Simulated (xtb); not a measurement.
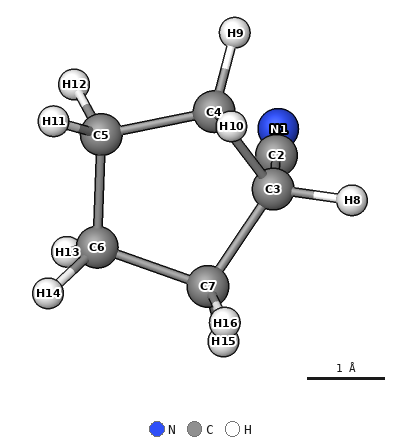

**Figure 1.** The starting structure (ball-and-stick view, seen at a tilt; atoms are numbered from 1 in the order of the input). Bond lengths as drawn: C–C 1.44 to 1.54 Å, C–H 1.09 Å and C–N 1.14 Å.

# C$_{6}$H$_{9}$N: geometry relaxation (part 1 of 3)

C$_{6}$H$_{9}$N, computed with GFN2-xTB (xtb 6.7.1 later snapshot).

The geometry comes from this level: GFN2-xTB.

The input (coord)
```
$coord
      2.216913305843     -5.101429056995      0.827870117937  n
      1.648238023160     -3.075831624008      1.320748485762  c
      0.919446245937     -0.518937691083      1.922645153717  c
      2.068361935187      1.337321383875      0.012869034909  c
      0.367551731240      1.093716789150     -2.318599468610  c
     -2.211867737091      0.150724555700     -1.344955877419  c
     -1.930638695224     -0.157357494398      1.522155496125  c
      1.503881844500     -0.122340869308      3.866266267417  h
      4.038873851640      0.912340875708     -0.407084801767  h
      1.963217573612      3.242599954507      0.794251890180  h
      0.202710921389      2.891110895326     -3.307946683896  h
      1.169551498531     -0.275711041583     -3.631751255351  h
     -2.671335747032     -1.663034578716     -2.205896202537  h
     -3.728543027454      1.464991280855     -1.801853859831  h
     -3.031763210782     -1.736677205792      2.251929930933  h
     -2.524598513455      1.558494929501      2.499351772430  h
$end
```

Machine: 1 thread of Arm Neoverse V1, 24 GiB of memory available, shared host.

Run as:
```bash
xtb coord --opt vtight -P 1 > out.txt 2> xtb.err
```

The program's output
```
* xtb version 6.7.1
   ID    Z sym.   atoms
    1    7 n      1
    2    6 c      2-7
    3    1 h      8-16

           -------------------------------------------------
          |                Calculation Setup                |
           -------------------------------------------------

          program call               : xtb coord --opt vtight -P 1
          coordinate file            : coord
          omp threads                :                     1

           -------------------------------------------------
          |                 G F N 2 - x T B                 |
           -------------------------------------------------

      * Hamiltonian:
        H0-scaling (s, p, d)           1.850000    2.230000    2.230000
        zeta-weighting                 0.500000
      * Dispersion:
        s8                             2.700000
        a1                             0.520000
        a2                             5.000000
        s9                             5.000000
      * Repulsion:
        kExp                           1.500000    1.000000
        rExp                           1.000000
      * Coulomb:
        alpha                          2.000000
        third order                    shell-resolved
        anisotropic                    true
        a3                             3.000000
        a5                             4.000000
        cn-shift                       1.200000
        cn-exp                         4.000000
        max-rad                        5.000000

          ...................................................
          :                      SETUP                      :
          :.................................................:
          :  # basis functions                  37          :
          :  # atomic orbitals                  37          :
          :  # shells                           23          :
          :  # electrons                        38          :
          :  max. iterations                   250          :
          :  Hamiltonian                  GFN2-xTB          :
          :  restarted?                      false          :
          :  GBSA solvation                  false          :
          :  PC potential                    false          :
          :  electronic temp.          300.0000000     K    :
          :  accuracy                    1.0000000          :
          :  -> integral cutoff          0.2500000E+02      :
          :  -> integral neglect         0.1000000E-07      :
          :  -> SCF convergence          0.1000000E-05 Eh   :
          :  -> wf. convergence          0.1000000E-03 e    :
          :  Broyden damping             0.4000000          :
          :  net charge                          0          :
          :  unpaired electrons                  0          :
          ...................................................

 iter      E             dE          RMSdq      gap      omega  full diag
   1    -20.6461178 -0.206461E+02  0.424E+00    6.43       0.0  T
   2    -20.6647626 -0.186448E-01  0.263E+00    6.42       1.0  T
   3    -20.6480186  0.167440E-01  0.158E+00    5.69       1.0  T
   4    -20.6719754 -0.239568E-01  0.508E-01    5.88       1.0  T
   5    -20.6740384 -0.206305E-02  0.139E-01    5.82       1.0  T
   6    -20.6741144 -0.759916E-04  0.287E-02    5.82       1.0  T
   7    -20.6741150 -0.598445E-06  0.928E-03    5.82       2.7  T
   8    -20.6741152 -0.214501E-06  0.156E-03    5.82      16.1  T
   9    -20.6741152 -0.305844E-08  0.590E-04    5.82      42.4  T
  10    -20.6741153 -0.772086E-09  0.157E-04    5.82     159.3  T

   *** convergence criteria satisfied after 10 iterations ***

         #    Occupation            Energy/Eh            Energy/eV
      -------------------------------------------------------------
         1        2.0000           -0.6618015             -18.0085
       ...           ...                  ...                  ...
        13        2.0000           -0.4664470             -12.6927
        14        2.0000           -0.4582138             -12.4686
        15        2.0000           -0.4575989             -12.4519
        16        2.0000           -0.4532489             -12.3335
        17        2.0000           -0.4493442             -12.2273
        18        2.0000           -0.4308281             -11.7234
        19        2.0000           -0.4168753             -11.3438 (HOMO)
        20                         -0.2028154              -5.5189 (LUMO)
        21                         -0.1994273              -5.4267
        22                          0.0489529               1.3321
        23                          0.0540927               1.4719
        24                          0.0681210               1.8537
       ...                                ...                  ...
        37                          1.1479306              31.2368
      -------------------------------------------------------------
                  HL-Gap            0.2140599 Eh            5.8249 eV
             Fermi-level           -0.3098453 Eh           -8.4313 eV

 SCC (total)                   0 d,  0 h,  0 min,  0.007 sec
 SCC setup                      ...        0 min,  0.000 sec (  1.234%)
 Dispersion                     ...        0 min,  0.000 sec (  1.215%)
 classical contributions        ...        0 min,  0.000 sec (  0.197%)
 integral evaluation            ...        0 min,  0.001 sec ( 12.781%)
 iterations                     ...        0 min,  0.004 sec ( 52.227%)
 molecular gradient             ...        0 min,  0.002 sec ( 30.589%)
 printout                       ...        0 min,  0.000 sec (  1.565%)

         :::::::::::::::::::::::::::::::::::::::::::::::::::::
         ::                     SUMMARY                     ::
         :::::::::::::::::::::::::::::::::::::::::::::::::::::
         :: total energy             -20.331651946239 Eh    ::
         :: gradient norm              0.000351607842 Eh/a0 ::
         :: HOMO-LUMO gap              5.824865628106 eV    ::
         ::.................................................::
         :: SCC energy               -20.674087435240 Eh    ::
         :: -> isotropic ES            0.010136045816 Eh    ::
         :: -> anisotropic ES          0.003968166169 Eh    ::
         :: -> anisotropic XC          0.024579362061 Eh    ::
         :: -> dispersion             -0.010794511471 Eh    ::
         :: repulsion energy           0.342435489001 Eh    ::
         :: add. restraining           0.000000000000 Eh    ::
         :: total charge               0.000000000000 e     ::
         :::::::::::::::::::::::::::::::::::::::::::::::::::::

      -----------------------------------------------------------
     |                   =====================                   |
     |                        A N C O P T                        |
     |                   =====================                   |
     |               Approximate Normal Coordinate               |
     |                Rational Function Optimizer                |
      -----------------------------------------------------------

          ...................................................
          :                      SETUP                      :
          :.................................................:
          :   optimization level         verytight          :
          :   max. optcycles                   320          :
          :   ANC micro-cycles                  20          :
          :   degrees of freedom                42          :
          :.................................................:
          :   RF solver                   davidson          :
          :   write xtbopt.log                true          :
          :   linear?                        false          :
          :   energy convergence         0.1000000E-06 Eh   :
          :   grad. convergence          0.2000000E-03 Eh/α :
          :   maximum RF displ.          1.0000000          :
          :   Hlow (freq-cutoff)         0.1000000E-01      :
          :   Hmax (freq-cutoff)         5.0000000          :
          :   S6 in model hess.         20.0000000          :
          ...................................................

generating ANC from exact Hessian ...
Using Lindh-Hessian (1995)
 Shifting diagonal of input Hessian by    5.5675628765106486E-003
 Lowest  eigenvalues of input Hessian
    0.000000    0.000000    0.000000    0.000000    0.000000    0.000000
    0.010000    0.012593    0.016580    0.024459    0.044229    0.048038
    0.052839    0.053208    0.054780    0.055660    0.058934    0.059740
 Highest eigenvalues
    1.197359    1.209343    1.214087    1.241726    1.269949    2.564759

........................................................................
.............................. CYCLE    1 ..............................
........................................................................

 iter      E             dE          RMSdq      gap      omega  full diag
   1    -20.6741153 -0.206741E+02  0.630E-05    5.82       0.0  T
   2    -20.6741153 -0.476419E-11  0.354E-05    5.82     706.5  T
   3    -20.6741153  0.366995E-11  0.277E-05    5.82     902.2  T
     SCC iter.                  ...        0 min,  0.001 sec
     gradient                   ...        0 min,  0.002 sec
 * total energy  :   -20.3316519 Eh     change       -0.6577139E-10 Eh
   gradient norm :     0.0003522 Eh/α   predicted     0.0000000E+00 (-100.00%)
   displ. norm   :     0.0054400 α      lambda       -0.4285627E-06
   maximum displ.:     0.0043400 α      in ANC's #1, #16, #14, ...

........................................................................
.............................. CYCLE    2 ..............................
........................................................................

 iter      E             dE          RMSdq      gap      omega  full diag
   1    -20.6742313 -0.206742E+02  0.122E-02    5.83       0.0  T
   2    -20.6742313 -0.263543E-07  0.680E-03    5.83       3.7  T
   3    -20.6742313 -0.857078E-08  0.398E-04    5.83      62.9  T
   4    -20.6742313 -0.907733E-09  0.233E-04    5.83     107.2  T
     SCC iter.                  ...        0 min,  0.001 sec
     gradient                   ...        0 min,  0.002 sec
 * total energy  :   -20.3316518 Eh     change        0.1806781E-06 Eh
   gradient norm :     0.0004148 Eh/α   predicted    -0.2140931E-06 (-218.49%)
   displ. norm   :     0.0043054 α      lambda       -0.5662729E-06
   maximum displ.:     0.0033155 α      in ANC's #1, #3, #5, ...

........................................................................
.............................. CYCLE    3 ..............................
........................................................................

 iter      E             dE          RMSdq      gap      omega  full diag
   1    -20.6742443 -0.206742E+02  0.110E-02    5.83       0.0  T
   2    -20.6742443 -0.245843E-07  0.610E-03    5.83       4.1  T
   3    -20.6742443 -0.577947E-08  0.508E-04    5.83      49.2  T
   4    -20.6742443 -0.245796E-08  0.234E-04    5.83     106.6  T
     SCC iter.                  ...        0 min,  0.001 sec
     gradient                   ...        0 min,  0.002 sec
 * total energy  :   -20.3316521 Eh     change       -0.2991722E-06 Eh
   gradient norm :     0.0003384 Eh/α   predicted    -0.2838547E-06 (  -5.12%)
   displ. norm   :     0.0027337 α      lambda       -0.2630168E-06
   maximum displ.:     0.0012776 α      in ANC's #16, #5, #15, ...

........................................................................
.............................. CYCLE    4 ..............................
........................................................................

 iter      E             dE          RMSdq      gap      omega  full diag
   1    -20.6741269 -0.206741E+02  0.463E-03    5.82       0.0  T
   2    -20.6741269 -0.258652E-08  0.266E-03    5.82       9.4  T
   3    -20.6741269  0.151705E-08  0.434E-04    5.82      57.7  T
   4    -20.6741269 -0.219974E-08  0.139E-04    5.82     179.6  T
     SCC iter.                  ...        0 min,  0.001 sec
     gradient                   ...        0 min,  0.002 sec
 * total energy  :   -20.3316521 Eh     change       -0.2756300E-07 Eh
   gradient norm :     0.0003158 Eh/α   predicted    -0.1326594E-06 ( 381.29%)
   displ. norm   :     0.0015501 α      lambda       -0.1369166E-06
   maximum displ.:     0.0008018 α      in ANC's #16, #5, #1, ...

........................................................................
.............................. CYCLE    5 ..............................
........................................................................

 iter      E             dE          RMSdq      gap      omega  full diag
   1    -20.6741772 -0.206742E+02  0.228E-03    5.83       0.0  T
   2    -20.6741772 -0.339622E-09  0.133E-03    5.83      18.8  T
   3    -20.6741772  0.843645E-09  0.270E-04    5.83      92.6  T
   4    -20.6741772 -0.100832E-08  0.468E-05    5.83     534.4  T
     SCC iter.                  ...        0 min,  0.001 sec
     gradient                   ...        0 min,  0.002 sec
 * total energy  :   -20.3316522 Eh     change       -0.1135689E-06 Eh
   gradient norm :     0.0000539 Eh/α   predicted    -0.7022784E-07 ( -38.16%)
   displ. norm   :     0.0009549 α      lambda       -0.1305346E-07
   maximum displ.:     0.0006460 α      in ANC's #3, #4, #1, ...

........................................................................
.............................. CYCLE    6 ..............................
........................................................................

 iter      E             dE          RMSdq      gap      omega  full diag
   1    -20.6741910 -0.206742E+02  0.673E-04    5.83       0.0  T
   2    -20.6741910 -0.892619E-10  0.381E-04    5.83      65.7  T
   3    -20.6741910  0.127685E-09  0.110E-04    5.83     226.4  T
     SCC iter.                  ...        0 min,  0.001 sec
     gradient                   ...        0 min,  0.002 sec
 * total energy  :   -20.3316522 Eh     change       -0.1351951E-07 Eh
   gradient norm :     0.0000486 Eh/α   predicted    -0.5818578E-08 ( -56.96%)
   displ. norm   :     0.0024642 α      lambda       -0.1609936E-07
   maximum displ.:     0.0018977 α      in ANC's #3, #1, #4, ...

   *** GEOMETRY OPTIMIZATION CONVERGED AFTER 6 ITERATIONS ***

------------------------------------------------------------------------
 total energy gain   :        -0.0000003 Eh       -0.0002 kcal/mol
 total RMSD          :         0.0014216 a0        0.0008 Å
 total power (kW/mol):        -0.0001196 (step)   -0.0224 (real)
------------------------------------------------------------------------

 ANCopt (total)                0 d,  0 h,  0 min,  0.032 sec
 optimizer setup                ...        0 min,  0.000 sec (  0.202%)
 model hessian                  ...        0 min,  0.005 sec ( 14.371%)
 ANC generation                 ...        0 min,  0.000 sec (  0.958%)
 coordinate transformation      ...        0 min,  0.000 sec (  0.128%)
 single point calculation       ...        0 min,  0.026 sec ( 80.764%)
 optimization log               ...        0 min,  0.000 sec (  1.280%)
 hessian update                 ...        0 min,  0.000 sec (  0.110%)
 rational function              ...        0 min,  0.001 sec (  1.610%)
```

The xtb run behind this (16 atoms in its input) took 0.07 s on one thread of Arm Neoverse V1. The machine was shared, so the time is rough.
